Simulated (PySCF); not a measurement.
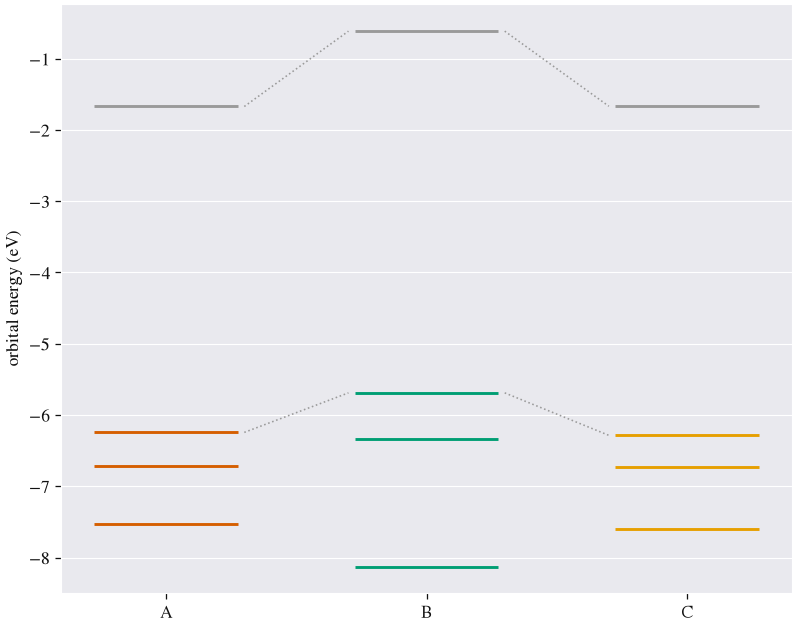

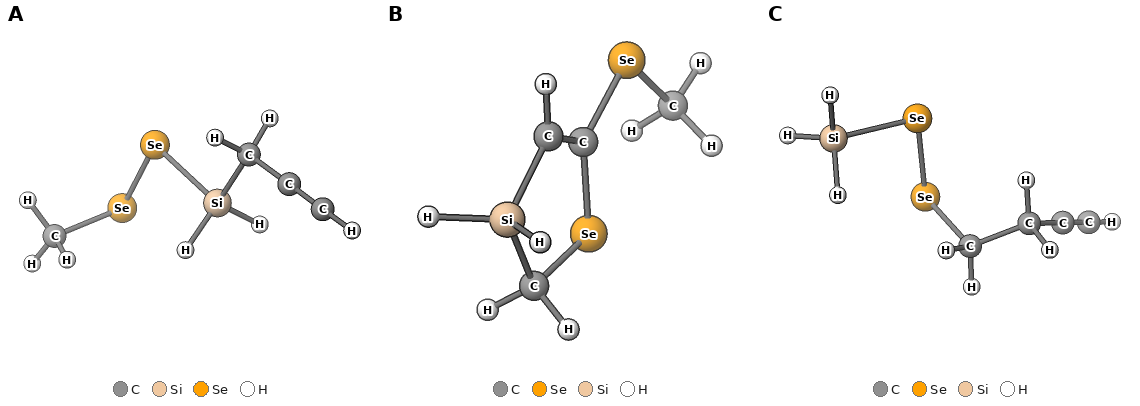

Related molecules: A is C₄H₈Se₂Si, SMILES C#CC[SiH2][Se][Se]C; B is C₄H₈Se₂Si, SMILES C[Se]C1=C[SiH2]C[Se]1; C is C₄H₈Se₂Si, SMILES C#CCC[Se][Se][SiH3]. Frontier orbital energies, B3LYP/def2-SVPD in PySCF 2.14.0, at a GFN2-xTB geometry (no frequency check); drawn are at most three filled levels and, in grey, the LUMO with any level within 0.03 eV of it; dotted lines join the HOMOs and the LUMOs.

**What does the change do to the frontier levels?**

From A to B the HOMO rises by 0.55 eV and the LUMO rises by 1.06 eV, so the separation goes from 4.57 to 5.07 eV. From A to C the HOMO hardly moves and the LUMO hardly moves, so the separation goes from 4.57 to 4.62 eV.

Limits of at least one run: one conformer of a flexible molecule; spin-orbit coupling is left out, and with Se it can shift these levels and split any degenerate set; the tight-binding geometry is rougher than a DFT one and adds to the error.

Run times: 3 timed runs behind this (TDDFT B3LYP/def2-SVPD; inputs of 15 atoms) took 81 to 87 s of wall time each, on one thread of Intel Xeon. The hosts were shared, so the times are rough.
